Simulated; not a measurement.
# A two-dimensional sheet of ZrS₂ of the 1T type: a line through a two-coordinate scan, part 2 of 2

How does the energy of a two-dimensional sheet of ZrS₂ of the 1T type (3 atoms in the cell) vary with lattice constant a of the sheet (both vectors scaled alike), at thickness: height of S2 above S3, all heights scaled alike = 3.107 Å?

DFT PBE+D3(BJ), scalar-relativistic, plane waves, PAW. Earlier steps stand in the parts before.

## (6) Point (3.771 Å, 3.107 Å)

input.yaml reads:

```yaml
crystal:
  lattice:
    - [3.771, 0.0, 0.0]
    - [-1.8855, 3.2657817977, 0.0]
    - [0.0, 0.0, 32.0]
  atoms:
    - { symbol: Zr, position: [0.0, 0.0, 0.5] }
    - { symbol: S, position: [0.3333333333, 0.6666666667, 0.548546875] }
    - { symbol: S, position: [0.6666666667, 0.3333333333, 0.451453125] }
  periodic: [true, true, false]
basis:
  ecutwfc: 420
kpoints:
  mp_grid: { grid: [9, 9, 1] }
hamiltonian:
  xc: pbe
  pseudopotentials: { kind: paw, paw: { folder: soft_1 } }
  dispersion: d3bj
scf:
  occupations: { method: gaussian, width: 0.02 }
output:
  forces: true
  stress: true
  eigenvalues: true
  write_density: true
  write_potential: true
  elf: true
  volumetric_format: npy
```

Started as:

```
dft run input.yaml --threads 1 --pin off --max-ram 3072MiB --backend cpu --events-out ev --progress --plain --runs-dir out
```

The log of the run:

```text
Warning: RAYON_NUM_THREADS=1 ignored (pool sized by the plan → 1); use --threads N
Engine: dft, x86_64-unknown-linux-gnu
Pseudopotentials: kind: paw
Pseudopotential: Zr, paw, valence charge 12, recommended cutoff 420 eV (normal), <dir>
Pseudopotential: S, paw, valence charge 6, recommended cutoff 420 eV (normal), <dir>
Functional definition: PBE
  parameter kappa = 0.804
  parameter beta = 0.06672455060314922
  exchange = pbe_x(kappa = kappa, mu = beta*pi^2/3)
  correlation = pbe_c(beta = beta)
Crystal: 3 atoms, lattice volume = 394.088 Å³
Basis set: ecut = 420 eV, 7763 PW (Γ), exchange–correlation on 54×54×432 points (8 copies of the dense FFT grid, shifted against one another)
Bands: 16, of which v1, the nominal top of the filled ones, is band 12 counted from 1 (11 counted from 0)
Symmetry: 12 space group operations
Space group: P-3m1 (ITA 164), of the structure as read, at distance tolerance 7.3e-5 Å
k-points: 12 of 81
Non-local potential: Zr, projectors of the file, l = 0: 3, l = 1: 2, l = 2: 2, l = 3: 1
Non-local potential: S, projectors of the file, l = 0: 2, l = 1: 2, l = 2: 1
PAW form: soft (Blöchl's): semilocal exchange-correlation on the pseudo side does not see the compensation charge
PAW one-centre angular grid: Zr, 590 points (default); XC on 64 Gauss nodes
PAW one-centre angular grid: S, 110 points (default); XC on 64 Gauss nodes
Initial density: superposition of atomic densities (neutral atoms: chi_scale 0, normalization atom)
Initial wavefunctions: pseudopotential atomic-orbital guess
Functional: x = pbe(κ = 0.804, μ = 0.2195149727645171), c = pbe(β = 0.06672455060314922)
SCF iter   1: F=—  HF=-5994.047258 eV  |F-HF|=—  |Δ(HF+E_count)|=         —  Δρ=2.21e-2  dr2=3.62e0  ethr=3.10e-3  ⟨swp⟩=15.8  Hψ=1920  notcnv=0
preconditioner: auto → none  [insulator: Δε(μ)=2.098 eV  Ē_g=8.181 eV  σ=0.020 eV  W_gap=1.00  n_scr=16 (ndim 8)  ℏωp=7.5 eV  f_vac=0.772  D(μ)=0.00/eV (n_scr^D=0)  ε∞_Penn≈1.8]
SCF iter   2: F=—  HF=-5993.747580 eV  |F-HF|=—  |Δ(HF+E_count)|=   3.00e-1  Δρ=1.92e-2  dr2=4.24e0  ethr=3.10e-3  ⟨swp⟩=5.4  Hψ=705  notcnv=0
SCF iter   3: F=—  HF=-5993.174659 eV  |F-HF|=—  |Δ(HF+E_count)|=   5.73e-1  Δρ=7.65e-3  dr2=4.86e-1  ethr=3.10e-3  ⟨swp⟩=5.5  Hψ=601  notcnv=0
SCF iter   4: F=—  HF=-5993.102259 eV  |F-HF|=—  |Δ(HF+E_count)|=   7.24e-2  Δρ=3.59e-3  dr2=4.86e-2  ethr=2.03e-3  ⟨swp⟩=2.2  Hψ=352  notcnv=0
SCF iter   5: F=—  HF=-5993.103275 eV  |F-HF|=—  |Δ(HF+E_count)|=   1.02e-3  Δρ=9.87e-4  dr2=1.00e-2  ethr=2.02e-4  ⟨swp⟩=4.2  Hψ=492  notcnv=0
SCF iter   6: F=—  HF=-5993.101902 eV  |F-HF|=—  |Δ(HF+E_count)|=   1.37e-3  Δρ=4.04e-4  dr2=1.75e-3  ethr=4.18e-5  ⟨swp⟩=2.8  Hψ=331  notcnv=0
SCF iter   7: F=—  HF=-5993.101628 eV  |F-HF|=—  |Δ(HF+E_count)|=   2.74e-4  Δρ=5.89e-5  dr2=3.17e-5  ethr=7.28e-6  ⟨swp⟩=3.1  Hψ=398  notcnv=0
SCF iter   8: F=—  HF=-5993.101648 eV  |F-HF|=—  |Δ(HF+E_count)|=   2.09e-5  Δρ=1.33e-5  dr2=6.96e-7  ethr=1.32e-7  ⟨swp⟩=3.2  Hψ=381  notcnv=0
SCF iter   9: F=-5993.101648 eV  HF=-5993.101648 eV  |F-HF|=6.85e-8  |Δ(HF+E_count)|=   2.78e-8  Δρ=2.98e-6  dr2=8.29e-8  ethr=4.17e-10  ⟨swp⟩=20.1  Hψ=2330  notcnv=0
SCF 1 converged in 9 iterations: F = -5993.101648 eV  dr2 = 8.29e-8
SCF converged after 9 iterations
Free energy (F): -5993.101648 eV
Harris-Foulkes:  -5993.101648 eV  (|F-HF|=6.85e-8)
Internal energy: -5993.101648 eV  (E = F + TS)
E sigma→0 (E₀):  -5993.101648 eV
Fermi energy:    -6.017031 eV
--- Per-component energies (eV) ---
  E_band       = -487.267370
  E_kinetic    = 518.932404
  E_local      = -28890.573028  (includes V_loc(G=0)·N_el)
  E_nonlocal   = 140.837584
  E_hartree    = 14100.485228
  E_xc         = -330.329514
  E_vxc        = -345.095683  (∫ρ·V_xc dr)
  E_paw        = -4179.861324  (= ΣΔE_a)
  E_vpaw       = -112.359210  (= ΣTr[D̂ρ^β])
  E_aug_tail   = -0.000023  (compensation charges beyond the density's cutoff)
  E_ewald      = 12648.078617
  E_disp       = -0.671592  (pairwise vdW)
  E_smearing   = -0.000000  (= −TS)
  E_closure    = 0.000000  (closes the sum)
  Σ components = -5993.101648   (vs F -5993.101648, Δ=0.00e0)
--- Forces (eV/Å), atoms counted from 1 ---
  atom   1  Zr     0.00000000     0.00000000     0.00000000
  atom   2  S      0.00000000    -0.00000000    -1.44672461
  atom   3  S     -0.00000000     0.00000000     1.44672461
  max |Σ_I F_I| component: 1.85e-17 eV/Å
--- 2D stress c σ (N/m, compression-positive) ---
       -5.667125       0.000000       0.000000
        0.000000      -5.667125       0.000000
        0.000000       0.000000       0.000000
  P = ½ c Tr σ = -5.6671 N/m
--- Band table (eV; the first three rows and the last of 12) ---
  k-point 0: bands = ["-55.8308", "-33.7946", "-33.6962", "-33.6962", "-18.5109", "-17.6661", "-9.9294", "-8.7057", "-8.7057", "-7.3032", "-6.5381", "-6.5381", "-4.9169", "-4.9169", "-4.3116", "-2.0030"]
  k-point 1: bands = ["-55.8294", "-33.7905", "-33.7165", "-33.7007", "-18.4128", "-17.6685", "-9.7913", "-8.9452", "-8.6507", "-7.2121", "-7.0898", "-6.8042", "-4.8879", "-4.5982", "-4.1314", "-2.3666"]
  k-point 2: bands = ["-55.8259", "-33.7804", "-33.7670", "-33.7122", "-18.1578", "-17.6698", "-9.4922", "-9.2320", "-8.5488", "-8.3158", "-7.1925", "-6.9989", "-5.0901", "-4.0776", "-3.7710", "-2.5016"]
  k-point 11: bands = ["-55.8176", "-33.8142", "-33.8142", "-33.7545", "-17.5708", "-17.5708", "-9.3746", "-9.3746", "-9.3393", "-8.2258", "-8.2258", "-8.0270", "-4.2098", "-3.7455", "-3.7455", "-1.7781"]
```

Run time: 8.7 s. Hardware: 1 thread of Intel Xeon Platinum 8259CL at 2.50GHz (Skylake/Cascade Lake), shared host; peak memory 0.55 GiB.

From the log: gap on the mesh 1.04 eV; ionisation potential 6.54 eV; electron affinity 5.50 eV.

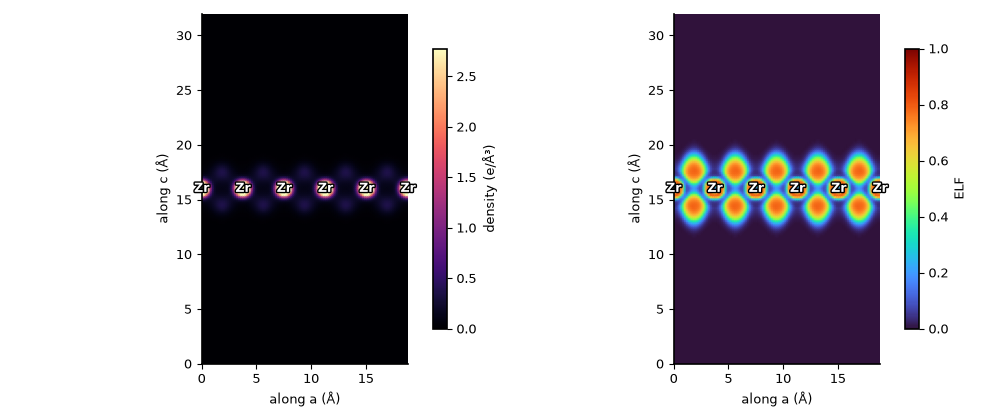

Density (left) and ELF (right) in a lattice plane of the grid's cell (edges 3.77 and 32.00 Å, at 0.000 of the third edge), which holds Zr. Only atoms in the plane are labelled; the density scale stops at 2.78 e/Å³. Both are smooth fields of the valence electrons: close to the nuclei they are not physical.

Outside the cores ELF peaks at 0.92 beside S, off the lines to its neighbours, 0.9 Å from S; 0.88 in the shell around S, 0.8 Å from S.

## (7) The run at (3.832 Å, 3.107 Å)

input.yaml, as its differences from that of step 6:

```diff
@@ -2,4 +2,4 @@
   lattice:
-    - [3.771, 0.0, 0.0]
-    - [-1.8855, 3.2657817977, 0.0]
+    - [3.832, 0.0, 0.0]
+    - [-1.916, 3.3186093473, 0.0]
     - [0.0, 0.0, 32.0]
@@ -24,5 +24 @@
   eigenvalues: true
-  write_density: true
-  write_potential: true
-  elf: true
-  volumetric_format: npy
```

Started as:

```
dft run input.yaml --threads 1 --pin off --max-ram 3072MiB --backend cpu --events-out ev --progress --plain --runs-dir out
```

The log of the run, shortened:

```text
Warning: RAYON_NUM_THREADS=1 ignored (pool sized by the plan → 1); use --threads N
[...]
[... 4 set-up lines as earlier in the session ...]
[...]
Crystal: 3 atoms, lattice volume = 406.941 Å³
Basis set: ecut = 420 eV, 7919 PW (Γ), exchange–correlation on 54×54×432 points (8 copies of the dense FFT grid, shifted against one another)
Bands: 16, of which v1, the nominal top of the filled ones, is band 12 counted from 1 (11 counted from 0)
[... 1 set-up line as earlier in the session ...]
Space group: P-3m1 (ITA 164), of the structure as read, at distance tolerance 7.4e-5 Å
k-points: 12 of 81
[...]
SCF iter   1: F=—  HF=-5993.962405 eV  |F-HF|=—  |Δ(HF+E_count)|=         —  Δρ=2.23e-2  dr2=4.02e0  ethr=3.10e-3  ⟨swp⟩=15.6  Hψ=1871  notcnv=0
[...]
SCF iter  11: F=-5992.942098 eV  HF=-5992.942098 eV  |F-HF|=1.73e-9  |Δ(HF+E_count)|=   4.79e-8  Δρ=4.88e-7  dr2=2.27e-9  ethr=4.17e-10  ⟨swp⟩=6.2  Hψ=863  notcnv=0
[...]
SCF converged after 11 iterations
Free energy (F): -5992.942098 eV
[...]
E sigma→0 (E₀):  -5992.942098 eV
Fermi energy:    -6.059110 eV
[...]
--- Forces (eV/Å), atoms counted from 1 ---
  atom   1  Zr     0.00000000     0.00000000     0.00000000
  atom   2  S     -0.00000000     0.00000000    -1.61677725
  atom   3  S      0.00000000    -0.00000000     1.61677725
[...]
--- 2D stress c σ (N/m, compression-positive) ---
       -7.020314      -0.000000       0.000000
       -0.000000      -7.020314       0.000000
        0.000000       0.000000       0.000000
  P = ½ c Tr σ = -7.0203 N/m
--- Band table (eV; the first three rows and the last of 12) ---
  k-point 0: bands = ["-56.0059", "-33.9517", "-33.8623", "-33.8623", "-18.4268", "-17.6277", "-9.8299", "-8.7192", "-8.7192", "-7.2629", "-6.6190", "-6.6190", "-5.0061", "-5.0061", "-4.3835", "-2.1724"]
[...]
```

Wall time 7 s (1 thread of Intel Xeon Platinum 8259CL at 2.50GHz (Skylake/Cascade Lake), shared host); peak memory 0.56 GiB.

Read from this run: gap on the mesh 1.12 eV; ionisation potential 6.62 eV; electron affinity 5.50 eV.

## (8) Changing settings: occupations.method fermi_dirac, occupations.width 0.01, ecutwfc left out

input.yaml, as its differences from that of step 7:

```diff
@@ -10,4 +10,2 @@
   periodic: [true, true, false]
-basis:
-  ecutwfc: 420
 kpoints:
@@ -19,6 +17,6 @@
 scf:
-  occupations: { method: gaussian, width: 0.02 }
+  occupations: { method: fermi_dirac, width: 0.01 }
 output:
   forces: true
+  eigenvalues: true
   stress: true
-  eigenvalues: true
```

Started as:

```
dft run input.yaml --threads 1 --pin off --max-ram 3072MiB --backend cpu --events-out ev --progress --plain --runs-dir out
```

The log of the run, shortened:

```text
Warning: RAYON_NUM_THREADS=1 ignored (pool sized by the plan → 1); use --threads N
[...]
[... 4 set-up lines as earlier in the session ...]
[...]
Crystal: 3 atoms, lattice volume = 406.941 Å³
Basis set: ecut = 420 eV, 7919 PW (Γ), exchange–correlation on 54×54×432 points (8 copies of the dense FFT grid, shifted against one another)
Bands: 16, of which v1, the nominal top of the filled ones, is band 12 counted from 1 (11 counted from 0)
[... 2 set-up lines as earlier in the session ...]
k-points: 12 of 81
[...]
SCF iter   1: F=—  HF=-5993.962405 eV  |F-HF|=—  |Δ(HF+E_count)|=         —  Δρ=2.23e-2  dr2=4.02e0  ethr=3.10e-3  ⟨swp⟩=15.6  Hψ=1871  notcnv=0
[...]
SCF iter  10: F=-5992.942098 eV  HF=-5992.942098 eV  |F-HF|=8.46e-8  |Δ(HF+E_count)|=   1.41e-7  Δρ=3.48e-6  dr2=9.35e-8  ethr=4.17e-10  ⟨swp⟩=4.1  Hψ=905  notcnv=0
[...]
SCF converged after 10 iterations
Free energy (F): -5992.942098 eV
[...]
E sigma→0 (E₀):  -5992.942098 eV
Fermi energy:    -6.064415 eV
[...]
--- Forces (eV/Å), atoms counted from 1 ---
  atom   1  Zr    -0.00000000     0.00000000     0.00000000
  atom   2  S     -0.00000000     0.00000000    -1.61669324
  atom   3  S      0.00000000    -0.00000000     1.61669324
[...]
--- 2D stress c σ (N/m, compression-positive) ---
       -7.019736      -0.000000       0.000000
        0.000000      -7.019736       0.000000
        0.000000       0.000000       0.000000
  P = ½ c Tr σ = -7.0197 N/m
--- Band table (eV; the first three rows and the last of 12) ---
  k-point 0: bands = ["-56.0056", "-33.9514", "-33.8621", "-33.8621", "-18.4268", "-17.6278", "-9.8299", "-8.7192", "-8.7192", "-7.2630", "-6.6191", "-6.6191", "-5.0060", "-5.0060", "-4.3835", "-2.1723"]
[...]
```

Run time: 7 s. Hardware: 1 thread of Intel Xeon Platinum 8259CL at 2.50GHz (Skylake/Cascade Lake), shared host; peak memory 0.56 GiB.

| run | ending | energy change | gap (eV) | force (eV/Å) | cycles | time |
| --- | --- | --- | --- | --- | --- | --- |
| step 7 | converged | 0 | 1.12 | 1.62 | 11 | 7 s |
| variant | converged | 0.0 meV/atom (σ→0) | 1.12 | 1.62 | 10 | 7 s |

Changing the smearing leaves the energy as it was (0.0 meV/atom). Cost: 10 SCF cycles against 11.

## (9) Results

The summary covers parts 1 to 2.

| lattice constant a of the sheet (both vectors scaled alike) (Å) | step | energy (meV/atom) | slope (meV/atom per Å) | band gap on the k-mesh (eV) |
| --- | --- | --- | --- | --- |
| 3.467 | – | 39 | −667 | 0.39 |
| 3.528 | 3 | 9 | −309 | 0.56 |
| 3.588 | – | 0 | 5 | 0.71 |
| 3.649 | 4 | 9 | 291 | 0.84 |
| 3.710 | 5 | 35 | 545 | 0.95 |
| 3.771 | 6 | 75 | 770 | 1.04 |
| 3.832 | 7 | 128 | 969 | 1.12 |

Energies count from the lowest point of the line. Rows without a step come from runs not printed here or follow by symmetry. Slopes come from the forces (and the stress, where the cell changes), not from differences of energies.

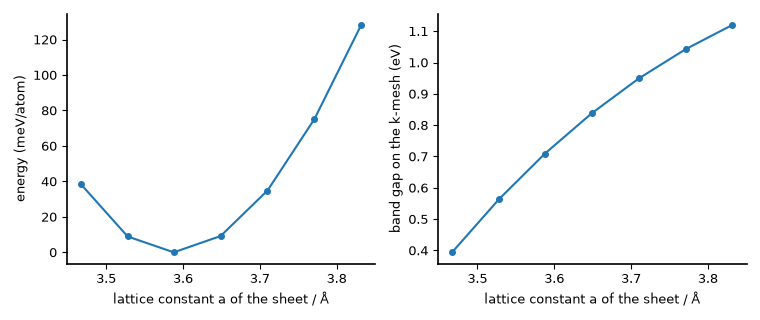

Energy and band gap on the k-mesh along the line.

```
                                                                                                       run       outcome
step 8, run with occupations.method fermi_dirac, occupations.width 0.01, ecutwfc left out (against step 7)  0.0 meV/atom
```

**Reading.** Along the line the energy is lowest at 3.588 Å. A fit to energies and slopes at the lowest point and its two neighbours puts the minimum at 3.5870 Å, with a curvature of about 5000 meV/atom per Å². The highest point computed, at 3.832 Å, lies 128 meV/atom above the lowest. This is one cut through a surface in two coordinates; the map's lowest point lies off it.

These are semilocal Kohn-Sham gaps, which aren't the measured quantity. Such gaps usually fall short of the measured ones.
